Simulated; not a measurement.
A series of calculations on CH3NOS

### Relaxation

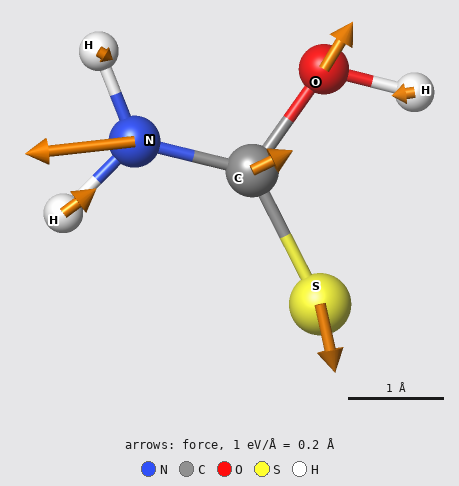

Starting geometry of CH$_{3}$NOS with the computed forces as orange arrows. A ball-and-stick model, seen face on.

The run was meant to prepare an end point of a later path (torsion) calculation, from a guessed geometry; whether the relaxed structure still is that end point isn't judged here.

The calculation used RKS PBE0-D4/def2-SVP.

The input:
```yaml
crystal:
  periodic: [false, false, false]
  atoms:
    - { symbol: "N", position_ang: [-0.4307, 0.8967, -0.1053] }
    - { symbol: C, position_ang: [-0.0668, -0.3276, 0.0513] }
    - { symbol: O, position_ang: [1.2307, -0.458, -0.0481] }
    - { symbol: S, position_ang: [-0.9133, -1.6381, 0.3363] }
    - { symbol: H, position_ang: [-1.4601, 1.165, -0.0917] }
    - { symbol: H, position_ang: [0.1956, 1.6893, -0.2909] }
    - { symbol: H, position_ang: [1.5058, -1.3952, 0.1026] }
basis:
  gaussian: { orbitals: def2-SVP }
hamiltonian:
  xc: pbe0
  dispersion: d4
relax:
  f_tol: 0.015
  max_steps: 40
output:
  orbitals: {}
```

Run as
```bash
dft run input.yaml --threads 1 --pin off --max-ram 2048MiB --backend cpu --events-out ev --progress --plain --runs-dir out
```

Is this structure relaxed? If not, where do the atoms go?

It isn't relaxed: the largest force vector, on N1, is 5.85 eV/Å. The final displacements follow the starting forces only in part (cosine between the two patterns 0.72). The energy falls by 9.77 kcal/mol in 5 geometry steps. Largest force component: 4.7 eV/Å at the start, 0.0036 eV/Å at the end. The largest move after the best rigid fit is that of S4, 0.096 Å. Largest moves by element: S 0.096 Å, O 0.070 Å, H 0.054 Å, N 0.037 Å, C 0.034 Å. Near-neighbour distances that change, for instance: C2–S4 1.586 → 1.653 Å, N1–H5 1.064 → 1.009 Å, N1–C2 1.287 → 1.340 Å, C2–O3 1.308 → 1.335 Å. Among the angles between lasting bonds that change: H5–N1–H6 113.4° → 120.5°, N1–C2–S4 131.1° → 125.5°, O3–C2–S4 117.4° → 123.0°. The run took 19 s on 1 thread of Arm Neoverse V1, with other jobs on the host, peak memory 0.14 GiB.

### Relaxation

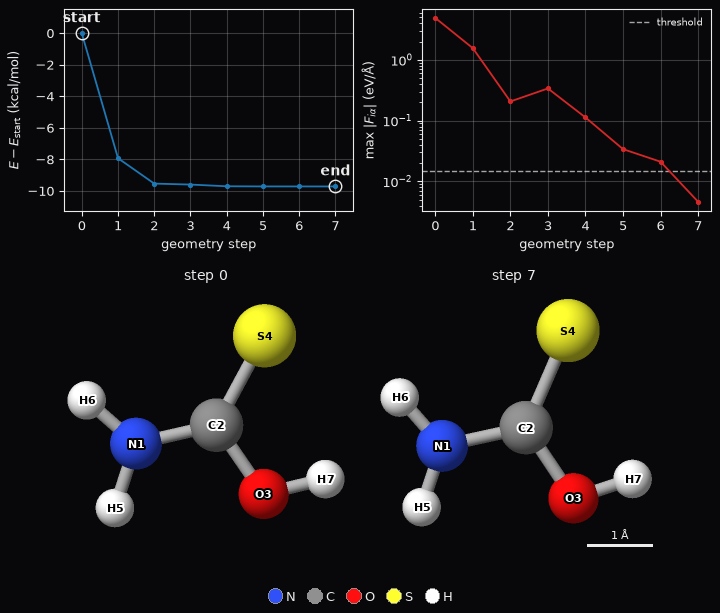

First and last geometry of a relaxation of CH3NOS, with the history of the run. Style: ball-and-stick. Shown face on.

The run was meant to prepare an end point of a later path (torsion) calculation, from a guessed geometry; whether the relaxed structure still is that end point isn't judged here.

Method: RKS PBE0-D4/def2-SVP. Set-up: no spin polarisation; force threshold 0.015 eV/Å; at most 40 steps.

Q: What do the curves and the structures tell?

A: It converged. The energy falls by 9.71 kcal/mol in 7 geometry steps. Largest force component: 4.9 eV/Å at the start, 0.0046 eV/Å at the end. The largest move after the best rigid fit is that of S4, 0.11 Å. Largest moves by element: S 0.11 Å, H 0.09 Å, O 0.08 Å, C 0.05 Å, N 0.05 Å. Among the contacts that change: C2–S4 1.586 → 1.653 Å, N1–C2 1.287 → 1.340 Å, N1–H5 1.064 → 1.012 Å, C2–O3 1.308 → 1.335 Å. Among the angles between lasting bonds that change: H5–N1–H6 113.4° → 120.5°, C2–N1–H6 125.7° → 118.9°, O3–C2–S4 117.4° → 123.1°. Cost: 25 s on 1 thread of Arm Neoverse V1, on a shared host, peak memory 0.14 GiB.

### Path

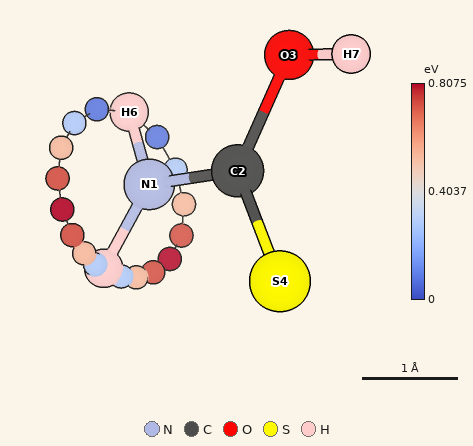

NEB run on CH3NOS. Images are numbered from 0 (start) to 10 (end). The start is drawn whole; smaller spheres mark the moving atoms (H) in the later images, joined by lines and coloured by the energy of the image relative to the start. The picture is a ball-and-stick view, seen from a free direction.

The calculation used RKS PBE0-D4/def2-SVP.

Input file:
```yaml
crystal:
  periodic: [false, false, false]
  atoms:
    - { symbol: "N", position_ang: [-0.454616, 0.922532, -0.117321] }
    - { symbol: C, position_ang: [-0.035007, -0.338417, 0.051105] }
    - { symbol: O, position_ang: [1.29362, -0.428262, -0.042538] }
    - { symbol: S, position_ang: [-1.008589, -1.642658, 0.340357] }
    - { symbol: H, position_ang: [-1.443267, 1.117425, -0.072701] }
    - { symbol: H, position_ang: [0.207116, 1.666414, -0.296411] }
    - { symbol: H, position_ang: [1.501943, -1.364934, 0.091709] }
basis:
  gaussian: { orbitals: def2-SVP }
hamiltonian:
  xc: pbe0
  dispersion: d4
neb:
  order_check: false
  images: 9
  f_tol: 0.03
  max_iterations: 58
  initial_path: idpp
  final_atoms:
    - { symbol: "N", position_ang: [-0.45505468, 0.92165255, -0.12277948] }
    - { symbol: C, position_ang: [-0.03535249, -0.33874445, 0.04955016] }
    - { symbol: O, position_ang: [1.29338472, -0.42811624, -0.04225425] }
    - { symbol: S, position_ang: [-1.00895093, -1.64257524, 0.34018095] }
    - { symbol: H, position_ang: [0.20784913, 1.6667582, -0.29234436] }
    - { symbol: H, position_ang: [-1.44310367, 1.11752934, -0.07145611] }
    - { symbol: H, position_ang: [1.50242793, -1.36440416, 0.09330309] }
```

Run as
```bash
dft run input.yaml --threads 1 --pin off --max-ram 2048MiB --backend cpu --events-out ev --progress --plain --runs-dir out
```

Describe the path and its energy.

Answer. The motion is a rotation about the C–N bond by about 180°. No bond forms or breaks between the ends. Bond angles that change up to the highest image, for instance: H–N–H 120.5° → 104.4°, C–N–H 120.6° → 108.0°. The barrier is about 0.81 eV in both directions, with image 5 at the top; the ends have the same energy. The band converged in 12 iterations. The largest component of the band force went from 2.4 to 0.0086 eV/Å. The climbing image converged on the top of the path. Its vibrational analysis gives one imaginary mode (474i cm⁻¹), as a transition state must have.

Cost: 4.5 min on 1 thread of Arm Neoverse V1 (shared host), peak memory 0.14 GiB.
